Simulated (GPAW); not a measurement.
# Where the electrons go in monolayer NbSeS

Monolayer NbSeS (NbSe₂ with one face made of S), with a = 3.411 Å in the plane. Plotted is the PBE density from GPAW (a 600 eV cutoff and 9 × 9 × 1 k-points) minus the superposed densities of free spherical atoms, in a plane that holds the shortest Nb–S distance. The cell and the atoms were relaxed with PBE first. The run is spin-polarised and started ferromagnetic. Red marks more electrons than in the free atoms, blue fewer; grey discs hide the 0.65 Å about each nucleus in or near the plane.

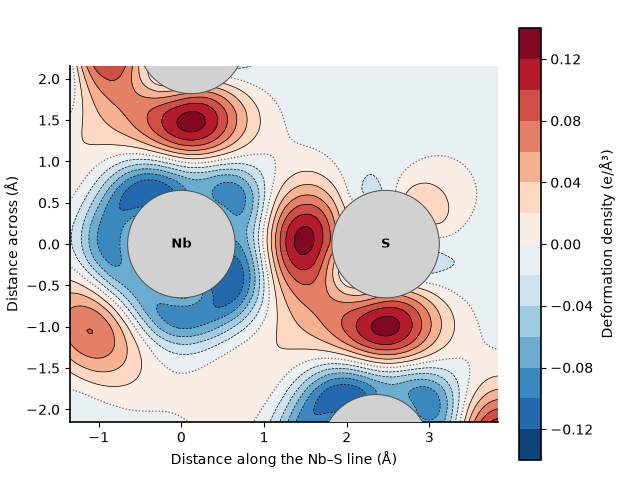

Nb and S are 2.48 Å apart. Along the line between them the deformation density peaks 1.00 Å from S, at 0.139 e/Å³; halfway it is 0.102 e/Å³. This pile-up between the nuclei is the sign of a covalent bond. Counted over the region closer to an atom than to any other, the charges are S −0.23 e, Se −0.15 e and Nb +0.38 e (positive where electrons were lost). Charges counted in this way are much smaller than oxidation numbers. In the whole cell, more than half an ångström from the nuclei, the deformation density runs from −0.172 to 0.140 e/Å³.

Unless a measurement is named, the values are calculated.

The run (GPAW, SCF and density, PBE, spin-polarised, NbSeS, 3 atoms, k-mesh 9×9×1, cutoff 600 eV) took 25 s on 4 MPI ranks of Arm Neoverse N1, shared host.
